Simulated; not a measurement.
# Ge3Se: one candidate structure

Aim: relax Ge3Se from this start, anti-ReO3 type (Pm-3m, No. 221), and see where it ends.

Program: an electronic-structure code. Level of theory: DFT PBE, scalar-relativistic, plane waves, PAW. These are calculated values, not measurements.

## (1) The system as given

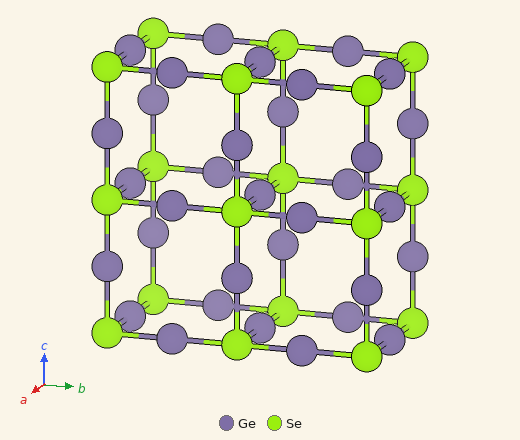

The starting structure, seen slightly off an axis (germanium purple, selenium green). 1×2×2 cells are drawn. Atoms on the faces are drawn again on the opposite ones.

Coordinates:

```cif
data_structure
_symmetry_space_group_name_H-M 'P 1'
_symmetry_Int_Tables_number 1
_cell_length_a 4.6452
_cell_length_b 4.6452
_cell_length_c 4.6452
_cell_angle_alpha 90.000
_cell_angle_beta 90.000
_cell_angle_gamma 90.000
_cell_volume 100.24
loop_
_atom_site_label
_atom_site_type_symbol
_atom_site_fract_x
_atom_site_fract_y
_atom_site_fract_z
_atom_site_occupancy
Ge1 Ge 0.50000 0.00000 0.00000 1
Ge2 Ge 0.00000 0.50000 0.00000 1
Ge3 Ge 0.00000 0.00000 0.50000 1
Se1 Se 0.00000 0.00000 0.00000 1
```

This is candidate A: anti-ReO3 type (Pm-3m, No. 221).

## (2) A first look at the start (candidate A)

input.yaml reads:

```yaml
crystal:
  lattice:
    - [4.6452243372, 0.0, 0.0]
    - [0.0, 4.6452243372, 0.0]
    - [0.0, 0.0, 4.6452243372]
  atoms:
    - { symbol: Ge, position: [0.5, 0.0, 0.0] }
    - { symbol: Ge, position: [0.0, 0.5, 0.0] }
    - { symbol: Ge, position: [0.0, 0.0, 0.5] }
    - { symbol: Se, position: [0.0, 0.0, 0.0] }
basis:
  ecutwfc: 420
kpoints:
  mp_grid: { grid: [4, 4, 4] }
hamiltonian:
  xc: pbe
scf:
  occupations: { method: gaussian, width: 0.1 }
  lower_state_search: "off"
output:
  forces: true
  stress: true
  eigenvalues: true
```

Command:

```bash
dft run input.yaml --threads 1 --pin off --max-ram 2560MiB --backend cpu --events-out ev --progress --plain --runs-dir out
```

Output, shortened:

```text
Warning: RAYON_NUM_THREADS=1 ignored (pool sized by the plan → 1); use --threads N
[...]
Pseudopotentials: kind: paw
Pseudopotential: Ge, paw, valence charge 14, recommended cutoff 420 eV (normal), Ge.paw
Pseudopotential: Se, paw, valence charge 16, recommended cutoff 420 eV (normal), Se.paw
Functional definition: PBE
[...]
Crystal: 4 atoms, lattice volume = 100.235 Å³
Basis set: ecut = 420 eV, 1935 PW (Γ), exchange–correlation on 64×64×64 points (8 copies of the dense FFT grid, shifted against one another)
Bands: 35, of which v1, the nominal top of the filled ones, is band 29 counted from 1 (28 counted from 0)
Symmetry: 48 space group operations
Space group: Pm-3m (ITA 221), of the structure as read, at distance tolerance 4.6e-5 Å
k-points: 10 of 64
[...]
SCF iter   1: F=—  HF=-18347.427887 eV  |F-HF|=—  |Δ(HF+E_count)|=         —  Δρ=1.08e-2  dr2=1.70e-1  ethr=1.77e-3  ⟨swp⟩=5.6  Hψ=1307  notcnv=0
[...]
SCF iter   8: F=-18347.402687 eV  HF=-18347.402687 eV  |F-HF|=9.77e-8  |Δ(HF+E_count)|=   2.60e-6  Δρ=7.90e-6  dr2=3.93e-8  ethr=1.72e-10  ⟨swp⟩=8.2  Hψ=1558  notcnv=0
[...]
SCF converged after 8 iterations
Free energy (F): -18347.402687 eV
[...]
E sigma→0 (E₀):  -18347.376886 eV
Entropy (-TS):   -0.051602 eV (-12.900 meV/atom)
Fermi energy:    8.015032 eV
[...]
--- Forces (eV/Å), atoms counted from 1 ---
  atom   1  Ge     0.00000000    -0.00000000     0.00000000
  atom   2  Ge     0.00000000    -0.00000000     0.00000000
  atom   3  Ge     0.00000000     0.00000000     0.00000000
  atom   4  Se    -0.00000000    -0.00000000     0.00000000
[...]
--- Stress (GPa, compression-positive) ---
       17.312785       0.000000       0.000000
        0.000000      17.312785       0.000000
        0.000000       0.000000      17.312785
  P = ⅓ Tr σ = 17.3128 GPa (173.128 kbar)
--- Band table (eV; the first three rows and the last of 10) ---
[...]
```

Wall time 2.3 s (1 thread of Arm Neoverse V1, shared host); peak memory 0.34 GiB.

The probe gives pressure 17.3 GPa, largest force 0.00 eV/Å, gap on this mesh none (metal). With stress or forces this large, a rough relaxation on a coarse mesh goes ahead of the careful one.

## (3) Rough relaxation on the coarse mesh (candidate A)

input.yaml, as its differences from that of step 2:

```diff
@@ -23 +23,6 @@
   eigenvalues: true
+relax:
+  adjacent_minimum: "off"
+  f_tol: 0.04
+  max_steps: 70
+  cell: { stress_tol: 0.4 }
```

Command:

```bash
dft run input.yaml --threads 1 --pin off --max-ram 2560MiB --backend cpu --events-out ev --progress --plain --runs-dir out
```

Output:

```text
Warning: RAYON_NUM_THREADS=1 ignored (pool sized by the plan → 1); use --threads N
Engine: dft, aarch64-unknown-linux-gnu
[... 4 set-up lines as earlier in the session ...]
  parameter kappa = 0.804
  parameter beta = 0.06672455060314922
  exchange = pbe_x(kappa = kappa, mu = beta*pi^2/3)
  correlation = pbe_c(beta = beta)
Crystal: 4 atoms, lattice volume = 100.235 Å³
Basis set: ecut = 420 eV, 1935 PW (Γ), exchange–correlation on 64×64×64 points (8 copies of the dense FFT grid, shifted against one another)
Bands: 35, of which v1, the nominal top of the filled ones, is band 29 counted from 1 (28 counted from 0)
[... 2 set-up lines as earlier in the session ...]
k-points: 10 of 64
Non-local potential: Ge, projectors of the file, l = 0: 2, l = 1: 2, l = 2: 3, l = 3: 1
Non-local potential: Se, projectors of the file, l = 0: 2, l = 1: 2, l = 2: 3, l = 3: 1
PAW form: soft (Blöchl's): semilocal exchange-correlation on the pseudo side does not see the compensation charge
PAW one-centre angular grid: Ge, 590 points (default); XC on 64 Gauss nodes
PAW one-centre angular grid: Se, 590 points (default); XC on 64 Gauss nodes
Initial density: superposition of atomic densities (neutral atoms: chi_scale 0, normalization atom), corrected by the library's trained network
Initial wavefunctions: pseudopotential atomic-orbital guess
Functional: x = pbe(κ = 0.804, μ = 0.2195149727645171), c = pbe(β = 0.06672455060314922)
SCF iter   1: F=—  HF=-18347.427887 eV  |F-HF|=—  |Δ(HF+E_count)|=         —  Δρ=1.08e-2  dr2=1.70e-1  ethr=1.77e-3  ⟨swp⟩=5.6  Hψ=1307  notcnv=0
preconditioner: auto → LDOS  [metal: Δε(μ)=0.046 eV  Ē_g=20.733 eV  σ=0.100 eV  W_gap=0.25  n_scr=26 (ndim 8)  ℏωp=25.7 eV  f_vac=0.116  D(μ)=9.04/eV (n_scr^D=92)  β→1.0]
SCF iter   2: F=—  HF=-18347.402306 eV  |F-HF|=—  |Δ(HF+E_count)|=   2.56e-2  Δρ=4.31e-3  dr2=3.15e-2  ethr=2.94e-4  ⟨swp⟩=1.9  Hψ=454  notcnv=0  defer=6
SCF iter   3: F=—  HF=-18347.403869 eV  |F-HF|=—  |Δ(HF+E_count)|=   1.56e-3  Δρ=1.78e-3  dr2=6.87e-3  ethr=5.43e-5  ⟨swp⟩=2.5  Hψ=548  notcnv=0  defer=6
SCF iter   4: F=—  HF=-18347.403189 eV  |F-HF|=—  |Δ(HF+E_count)|=   6.79e-4  Δρ=8.07e-4  dr2=6.12e-4  ethr=1.18e-5  ⟨swp⟩=2.0  Hψ=627  notcnv=0  defer=6
SCF iter   5: F=—  HF=-18347.402484 eV  |F-HF|=—  |Δ(HF+E_count)|=   7.05e-4  Δρ=3.84e-4  dr2=1.19e-4  ethr=1.05e-6  ⟨swp⟩=2.0  Hψ=633  notcnv=0  defer=6
SCF iter   6: F=—  HF=-18347.402579 eV  |F-HF|=—  |Δ(HF+E_count)|=   9.53e-5  Δρ=1.58e-4  dr2=5.23e-5  ethr=2.06e-7  ⟨swp⟩=2.0  Hψ=633  notcnv=0  defer=6
SCF iter   7: F=—  HF=-18347.402685 eV  |F-HF|=—  |Δ(HF+E_count)|=   1.05e-4  Δρ=3.37e-5  dr2=5.68e-7  ethr=9.01e-8  ⟨swp⟩=2.1  Hψ=622  notcnv=0  defer=6
SCF iter   8: F=-18347.402687 eV  HF=-18347.402687 eV  |F-HF|=9.77e-8  |Δ(HF+E_count)|=   2.60e-6  Δρ=7.90e-6  dr2=3.93e-8  ethr=1.72e-10  ⟨swp⟩=8.2  Hψ=1558  notcnv=0
SCF 1 converged in 8 iterations: F = -18347.402687 eV  dr2 = 3.93e-8
relax step   1: F+E_penalty+E_count = -18347.40268735 eV  Δ(F+E_penalty+E_count) = +0.000e0 eV  max|allowed force component| = 1.086e-29 eV/Å  Δτ_max = 0.0000 Å  P = +17.313 GPa  Ω = 100.235 Å³  (8 SCF iters, dr2 threshold 1.00e-7 eV, accepted)
Crystal: 4 atoms, lattice volume = 115.621 Å³
Basis set: ecut = 420 eV, 2301 PW (Γ), exchange–correlation on 64×64×64 points (8 copies of the dense FFT grid, shifted against one another)
Initial density: handed on by an earlier stage of this run
Initial wavefunctions: those handed on with the density
iter 1 solved again at ethr=1.06e-3 eV; its pass at ethr=3.10e-3 eV (dr2=6.14e-1 eV) is discarded
SCF iter   1: F=—  HF=-18348.977197 eV  |F-HF|=—  |Δ(HF+E_count)|=         —  Δρ=1.64e-2  dr2=6.13e-1  ethr=1.06e-3  ⟨swp⟩=1.1  Hψ=2166  notcnv=0
preconditioner: auto → LDOS  [metal: Δε(μ)=0.059 eV  Ē_g=20.272 eV  σ=0.100 eV  W_gap=0.32  n_scr=26 (ndim 8)  ℏωp=23.9 eV  f_vac=0.150  D(μ)=3.37/eV (n_scr^D=26)  β→1.0]
SCF iter   2: F=—  HF=-18348.857365 eV  |F-HF|=—  |Δ(HF+E_count)|=   1.20e-1  Δρ=4.83e-3  dr2=6.44e-2  ethr=1.06e-3  ⟨swp⟩=3.0  Hψ=482  notcnv=0
SCF iter   3: F=—  HF=-18348.847868 eV  |F-HF|=—  |Δ(HF+E_count)|=   9.50e-3  Δρ=2.26e-3  dr2=7.42e-3  ethr=1.11e-4  ⟨swp⟩=2.1  Hψ=690  notcnv=0  defer=1
SCF iter   4: F=—  HF=-18348.844689 eV  |F-HF|=—  |Δ(HF+E_count)|=   3.18e-3  Δρ=7.88e-4  dr2=9.02e-4  ethr=1.28e-5  ⟨swp⟩=2.0  Hψ=653  notcnv=0  defer=2
SCF iter   5: F=—  HF=-18348.843851 eV  |F-HF|=—  |Δ(HF+E_count)|=   8.38e-4  Δρ=1.44e-4  dr2=2.02e-5  ethr=1.55e-6  ⟨swp⟩=2.0  Hψ=642  notcnv=0  defer=2
SCF iter   6: F=—  HF=-18348.843891 eV  |F-HF|=—  |Δ(HF+E_count)|=   4.01e-5  Δρ=2.83e-5  dr2=2.23e-6  ethr=3.49e-8  ⟨swp⟩=2.0  Hψ=639  notcnv=0  defer=2
SCF iter   7: F=-18348.843890 eV  HF=-18348.843890 eV  |F-HF|=5.45e-8  |Δ(HF+E_count)|=   8.52e-7  Δρ=9.17e-6  dr2=8.14e-8  ethr=6.90e-10  ⟨swp⟩=8.6  Hψ=1666  notcnv=0
SCF 2 converged in 7 iterations: F = -18348.843890 eV  dr2 = 8.14e-8
relax step   2: F+E_penalty+E_count = -18348.84388999 eV  Δ(F+E_penalty+E_count) = -1.441e0 eV  max|allowed force component| = 3.805e-30 eV/Å  Δτ_max = 0.0000 Å  P = +11.626 GPa  Ω = 115.621 Å³  energy of the carried Pulay correction = -2.155e-3 eV  (7 SCF iters, dr2 threshold 4.00e-7 eV, accepted)
Crystal: 4 atoms, lattice volume = 132.505 Å³
Basis set: ecut = 420 eV, 2553 PW (Γ), exchange–correlation on 64×64×64 points (8 copies of the dense FFT grid, shifted against one another)
iter 1 solved again at ethr=1.33e-4 eV; its pass at ethr=3.10e-3 eV (dr2=7.73e-2 eV) is discarded
SCF iter   1: F=—  HF=-18349.680619 eV  |F-HF|=—  |Δ(HF+E_count)|=         —  Δρ=5.39e-3  dr2=7.70e-2  ethr=1.33e-4  ⟨swp⟩=1.2  Hψ=2255  notcnv=0
preconditioner: auto → LDOS  [metal: Δε(μ)=0.047 eV  Ē_g=7.881 eV  σ=0.100 eV  W_gap=0.25  n_scr=26 (ndim 8)  ℏωp=13.7 eV  f_vac=0.192  D(μ)=2.84/eV (n_scr^D=18)  β→1.0]
SCF iter   2: F=—  HF=-18349.666553 eV  |F-HF|=—  |Δ(HF+E_count)|=   1.41e-2  Δρ=3.57e-3  dr2=2.27e-2  ethr=1.33e-4  ⟨swp⟩=3.8  Hψ=734  notcnv=0
SCF iter   3: F=—  HF=-18349.660418 eV  |F-HF|=—  |Δ(HF+E_count)|=   6.13e-3  Δρ=6.01e-4  dr2=8.16e-4  ethr=3.91e-5  ⟨swp⟩=2.0  Hψ=728  notcnv=0  defer=2
SCF iter   4: F=—  HF=-18349.660186 eV  |F-HF|=—  |Δ(HF+E_count)|=   2.32e-4  Δρ=1.92e-4  dr2=4.71e-5  ethr=1.41e-6  ⟨swp⟩=2.0  Hψ=658  notcnv=0  defer=2
SCF iter   5: F=—  HF=-18349.660370 eV  |F-HF|=—  |Δ(HF+E_count)|=   1.83e-4  Δρ=4.80e-5  dr2=3.32e-6  ethr=8.12e-8  ⟨swp⟩=2.0  Hψ=631  notcnv=0  defer=2
SCF iter   6: F=—  HF=-18349.660372 eV  |F-HF|=—  |Δ(HF+E_count)|=   1.85e-6  Δρ=2.21e-5  dr2=3.58e-7  ethr=6.90e-10  ⟨swp⟩=8.0  Hψ=1844  notcnv=0
SCF iter   7: F=-18349.660372 eV  HF=-18349.660372 eV  |F-HF|=2.43e-8  |Δ(HF+E_count)|=   2.41e-7  Δρ=3.96e-6  dr2=2.07e-8  ethr=6.16e-10  ⟨swp⟩=5.3  Hψ=1439  notcnv=0
SCF 3 converged in 7 iterations: F = -18349.660372 eV  dr2 = 2.07e-8
relax step   3: F+E_penalty+E_count = -18349.66037184 eV  Δ(F+E_penalty+E_count) = -8.165e-1 eV  max|allowed force component| = 7.133e-30 eV/Å  Δτ_max = 0.0000 Å  P = +4.311 GPa  Ω = 132.505 Å³  energy of the carried Pulay correction = -4.196e-3 eV  (7 SCF iters, dr2 threshold 4.00e-7 eV, accepted)
[... 12 lines left out ...]
relax step   4: F+E_penalty+E_count = -18349.81484961 eV  Δ(F+E_penalty+E_count) = -1.545e-1 eV  max|allowed force component| = 4.750e-30 eV/Å  Δτ_max = 0.0000 Å  P = -0.118 GPa  Ω = 144.947 Å³  energy of the carried Pulay correction = -5.523e-3 eV  (7 SCF iters, dr2 threshold 4.00e-7 eV, accepted)
[... 14 lines left out ...]
relax step   5: F+E_penalty+E_count = -18349.90492936 eV  Δ(F+E_penalty+E_count) = -9.008e-2 eV  max|allowed force component| = 1.538e-29 eV/Å  Δτ_max = 0.0000 Å  P = +1.104 GPa  Ω = 144.947 Å³  stress off target by 1.10e0 GPa  SCF on the basis re-selected at this cell (its energy is not comparable with the rows above)  (9 SCF iters)
[... 11 lines left out ...]
relax step   6: F+E_penalty+E_count = -18349.91999033 eV  Δ(F+E_penalty+E_count) = -1.506e-2 eV  max|allowed force component| = 4.717e-30 eV/Å  Δτ_max = 0.0000 Å  P = +0.357 GPa  Ω = 148.360 Å³  energy of the carried Pulay correction = -3.359e-4 eV  (5 SCF iters, dr2 threshold 4.00e-7 eV, accepted)
iter 1 solved again at ethr=7.34e-8 eV; its pass at ethr=3.10e-3 eV (dr2=4.26e-5 eV) is discarded
SCF iter   1: F=—  HF=-18349.897583 eV  |F-HF|=—  |Δ(HF+E_count)|=         —  Δρ=5.56e-4  dr2=1.83e-5  ethr=7.34e-8  ⟨swp⟩=3.0  Hψ=2074  notcnv=0
preconditioner: auto → LDOS  [metal: Δε(μ)=0.075 eV  Ē_g=7.405 eV  σ=0.100 eV  W_gap=0.38  n_scr=26 (ndim 8)  ℏωp=12.9 eV  f_vac=0.213  D(μ)=2.87/eV (n_scr^D=18)  β→1.0]
SCF iter   2: F=—  HF=-18349.920241 eV  |F-HF|=—  |Δ(HF+E_count)|=   2.27e-2  Δρ=5.07e-5  dr2=8.85e-6  ethr=3.16e-8  ⟨swp⟩=3.0  Hψ=496  notcnv=0
SCF iter   3: F=—  HF=-18349.920184 eV  |F-HF|=—  |Δ(HF+E_count)|=   5.72e-5  Δρ=2.99e-5  dr2=1.13e-6  ethr=1.53e-8  ⟨swp⟩=2.2  Hψ=428  notcnv=0
SCF iter   4: F=—  HF=-18349.920274 eV  |F-HF|=—  |Δ(HF+E_count)|=   9.07e-5  Δρ=1.21e-5  dr2=4.16e-7  ethr=1.95e-9  ⟨swp⟩=2.7  Hψ=648  notcnv=0
SCF iter   5: F=—  HF=-18349.920278 eV  |F-HF|=—  |Δ(HF+E_count)|=   3.16e-6  Δρ=2.44e-6  dr2=1.01e-8  ethr=7.18e-10  ⟨swp⟩=2.7  Hψ=648  notcnv=0
SCF iter   6: F=-18349.920278 eV  HF=-18349.920278 eV  |F-HF|=3.50e-9  |Δ(HF+E_count)|=   4.03e-8  Δρ=6.55e-7  dr2=7.21e-10  ethr=4.41e-12  ⟨swp⟩=5.2  Hψ=1306  notcnv=0
SCF 7 converged in 6 iterations: F = -18349.920278 eV  dr2 = 7.21e-10
relax step   7: F+E_penalty+E_count = -18349.92027764 eV  Δ(F+E_penalty+E_count) = -2.873e-4 eV  max|allowed force component| = 7.015e-30 eV/Å  Δτ_max = 0.0000 Å  P = +0.351 GPa  Ω = 148.360 Å³  stress off target by 3.51e-1 GPa  SCF on the basis re-selected at this cell (its energy is not comparable with the rows above)  (6 SCF iters)
basis re-selected at this cell: Δ(F+E_penalty+E_count) = -2.873e-4 eV, ΔP = -0.006 GPa vs the last step (what re-selecting the basis moved, of the pressure what is left beyond the Pulay correction that the steps carried, after the strain that the cell walked since its last selection, with what the two solves' SCF thresholds leave and, on support functions, any second-order correction that the steps lacked; it is no measure of the basis error at this ecutwfc). This SCF's stress stands 3.51e-1 GPa from its target on what of the cell is left free (relax.cell.stress_tol is 4.00e-1 GPa) and its largest allowed force component is 7.02e-30 eV/Å (relax.f_tol is 4.00e-2 eV/Å): within both
SCF converged after 6 iterations
Free energy (F): -18349.920278 eV
Harris-Foulkes:  -18349.920278 eV  (|F-HF|=3.50e-9)
Internal energy: -18349.906056 eV  (E = F + TS)
E sigma→0 (E₀):  -18349.913167 eV
Entropy (-TS):   -0.014222 eV (-3.555 meV/atom)
Fermi energy:    4.033231 eV
--- Per-component energies (eV) ---
  E_band       = -1105.865624
  E_kinetic    = 442.318573
  E_local      = -12365.262544  (includes V_loc(G=0)·N_el)
  E_nonlocal   = 643.312574
  E_hartree    = 5572.434058
  E_xc         = -326.028306
  E_vxc        = -284.474675  (∫ρ·V_xc dr)
  E_paw        = -7952.799912  (= ΣΔE_a)
  E_vpaw       = -686.626076  (= ΣTr[D̂ρ^β])
  E_aug_tail   = 0.000202  (compensation charges beyond the density's cutoff)
  E_ewald      = -4363.880701
  E_smearing   = -0.014222  (= −TS)
  E_closure    = 0.000000  (closes the sum)
  Σ components = -18349.920278   (vs F -18349.920278, Δ=0.00e0)
--- Forces (eV/Å), atoms counted from 1 ---
  atom   1  Ge     0.00000000     0.00000000     0.00000000
  atom   2  Ge     0.00000000    -0.00000000     0.00000000
  atom   3  Ge     0.00000000    -0.00000000    -0.00000000
  atom   4  Se     0.00000000     0.00000000     0.00000000
  max |Σ_I F_I| component: 9.80e-30 eV/Å
--- Stress (GPa, compression-positive) ---
        0.350737       0.000000      -0.000000
        0.000000       0.350737      -0.000000
       -0.000000      -0.000000       0.350737
  P = ⅓ Tr σ = 0.3507 GPa (3.507 kbar)
--- Band table (eV; the first three rows and the last of 10) ---
  k-point 0: bands = ["-44.3222", "-44.3222", "-44.3126", "-44.3126", "-44.3126", "-21.1871", "-21.1627", "-21.1627", "-21.1481", "-21.1481", "-21.1481", "-21.1328", "-21.1328", "-21.1328", "-21.1034", "-21.1034", "-21.1010", "-21.1010", "-21.1010", "-21.0960", "-10.4687", "-3.2763", "-3.2763", "-2.9906", "-1.4656", "-1.4656", "-1.4656", "4.9162", "4.9162", "4.9162", "5.1612", "5.1612", "5.1612", "8.0007", "8.9935"]
  k-point 1: bands = ["-44.3222", "-44.3222", "-44.3125", "-44.3125", "-44.3125", "-21.1837", "-21.1652", "-21.1627", "-21.1481", "-21.1459", "-21.1459", "-21.1351", "-21.1351", "-21.1328", "-21.1033", "-21.1024", "-21.1010", "-21.1010", "-21.1010", "-21.0969", "-10.4081", "-4.3231", "-3.2532", "-3.0527", "-1.3925", "-1.3925", "0.5221", "4.3660", "4.3851", "4.3851", "4.7528", "5.0802", "5.0802", "8.1604", "8.8874"]
  k-point 2: bands = ["-44.3222", "-44.3221", "-44.3125", "-44.3125", "-44.3125", "-21.1789", "-21.1691", "-21.1627", "-21.1480", "-21.1406", "-21.1406", "-21.1405", "-21.1405", "-21.1328", "-21.1033", "-21.1010", "-21.1010", "-21.1010", "-21.1009", "-21.0984", "-10.3433", "-4.9390", "-3.2297", "-3.0265", "-1.3140", "-1.3140", "2.9372", "3.9051", "3.9051", "4.0966", "4.4249", "5.0980", "5.1102", "5.1102", "9.3040"]
  k-point 9: bands = ["-44.3221", "-44.3221", "-44.3125", "-44.3125", "-44.3125", "-21.1700", "-21.1700", "-21.1700", "-21.1415", "-21.1415", "-21.1415", "-21.1395", "-21.1395", "-21.1395", "-21.1038", "-21.1001", "-21.1001", "-21.1001", "-21.0997", "-21.0997", "-10.0889", "-4.7714", "-4.7714", "-4.7714", "2.0578", "2.0578", "2.0578", "3.3441", "3.3441", "3.3441", "5.0741", "5.0741", "5.5743", "6.9256", "6.9256"]
--- Relaxed structure (5 steps of the walk, 5 accepted, 2 SCFs on fresh bases) ---
  F+E_penalty+E_count = -18349.92027764 eV   max|allowed force component| = 7.015e-30 eV/Å   (the final SCF, on the basis selected at the relaxed cell)
  cell:  # Å, volume = 148.3600 Å³
    - [5.293857961507198, -1.283953296258156e-34, 1.5407439555097887e-33]
    - [8.552847072295026e-50, 5.293857961507198, -1.3160521286646111e-33]
    - [1.925929944387236e-33, -1.3160521286646111e-33, 5.293857961507198]
  atoms:
    - { symbol: Ge, position: [0.5, 4.386275859636227e-38, -3.0366525241840443e-38] }
    - { symbol: Ge, position: [-2.4630626029614366e-37, 0.5, 2.3618408527245016e-38] }
    - { symbol: Ge, position: [3.2053554433443656e-37, -1.0122174988150077e-38, 0.5] }
    - { symbol: Se, position: [1.9906944323316622e-37, -5.061087543672029e-38, -4.386275867409063e-38] }
```

Wall time 20 s (1 thread of Arm Neoverse V1, shared host); peak memory 0.39 GiB.

The steps of the relaxation:

```csv
step,E - E(step 1) (eV/cell),largest force component (eV/Å),pressure (GPa),volume (Å³)
1,0.0000,0.0000,17.31,100.24
2,-1.4412,0.0000,11.63,115.62
3,-2.2577,0.0000,4.31,132.51
4,-2.4122,0.0000,-0.12,144.95
5,-2.5022,0.0000,1.10,144.95
6,-2.5173,0.0000,0.36,148.36
7,-2.5176,0.0000,0.35,148.36
```

Step 1 is the start. Steps 5, 7 each repeat the geometry before them on a plane-wave basis chosen anew, so the energy can jump there without any move.

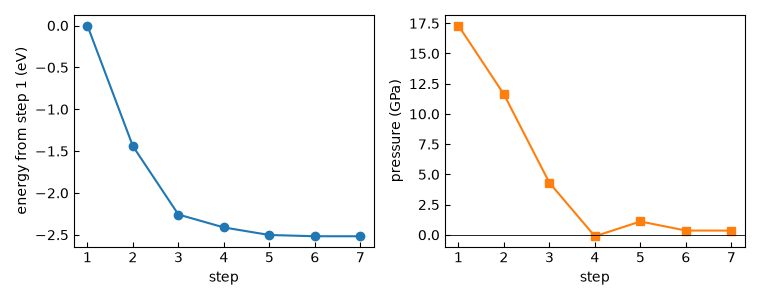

Energy and pressure along the relaxation.

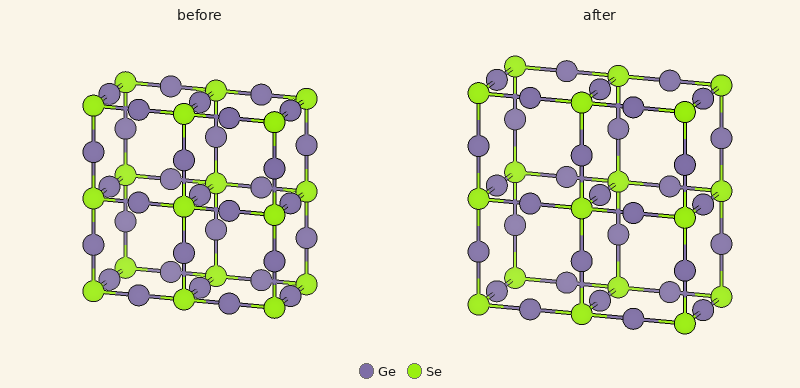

Before and after, at one scale.

|  | before | after | change |
| --- | --- | --- | --- |
| a (Å) | 4.645 | 5.294 | +14.0 % |
| b (Å) | 4.645 | 5.294 | +14.0 % |
| c (Å) | 4.645 | 5.294 | +14.0 % |
| volume (Å³/atom) | 25.06 | 37.09 | +48.0 % |
| shortest distance (Å) | 2.323 | 2.647 | +14.0 % |
| space group (0.01 Å) | Pm-3m | Pm-3m | same |

Forces and stress were held to the start's 48 operations: a distortion of lower symmetry was not tested.

[end of part 1 of 2]
